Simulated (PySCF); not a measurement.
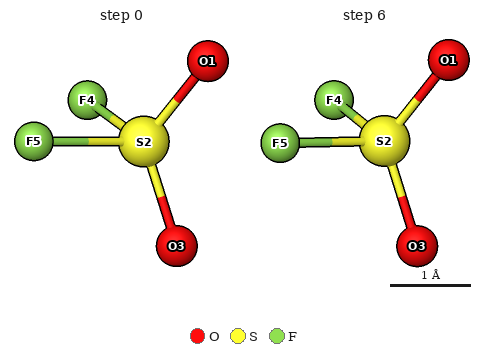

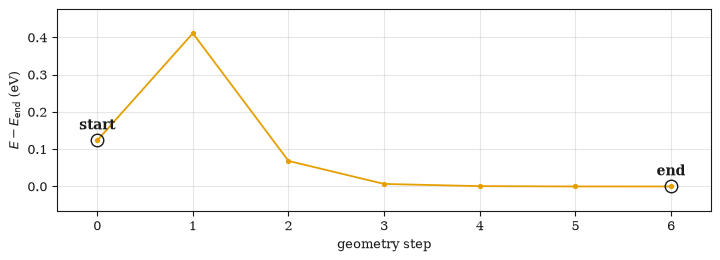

First and last geometry of a relaxation of SO₂F₂, with the history of the run. Style: ball-and-stick. Shown at a tilt.

The start comes from GFN2-xTB. Its atoms were then displaced at random by about 0.01 Å.

Method: PBE0-D3(BJ)/def2-TZVP geometry optimisation, gas phase in PySCF 2.14.0, density-fitted response routines. 

> Read the history and describe the run.

It converged. F4 moves most after the best rigid fit: 0.051 Å. Largest moves by element: F 0.051 Å, O 0.038 Å, S 0.030 Å. Near-neighbour distances that change, for instance: S2–F5 1.601 → 1.539 Å, S2–F4 1.588 → 1.539 Å, S2–O3 1.397 → 1.404 Å. Bond angles that change, for instance: F4–S2–F5 91.8° → 95.6°, O1–S2–F4 110.2° → 108.1°. After 6 geometry steps the energy has fallen by 0.123 eV.

Cost: the PBE0-D3(BJ)/def2-TZVP geometry optimisation behind this (5 atoms in its input) needed 40 s of wall time on 2 threads of Intel Xeon Platinum 8259CL, with a peak memory of 0.66 GiB. The host was shared with other jobs.
